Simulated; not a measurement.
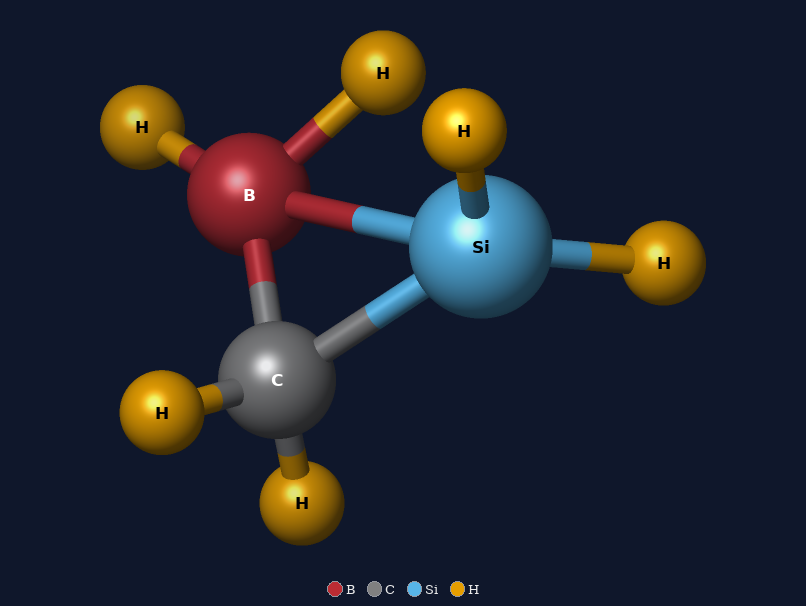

Charge +1, singlet. Computed geometry: PBE0-D4/def2-TZVP optimisation. No frequency run is at hand to confirm it as a minimum. Level of theory: RKS PBE0-D4/def2-TZVPP.

Estimate the HOMO energy (Kohn–Sham orbital).

−14.76 eV.

Estimate the dispersion correction.

−9.5 kJ/mol.

What is the LUMO energy (Kohn–Sham orbital)?

−8.04 eV.

Timing: the PBE0-D4/def2-TZVPP run behind this (9 atoms in its input) took 2.4 s on 2 threads of Arm Neoverse V1. The host was shared, and the program was a development build.
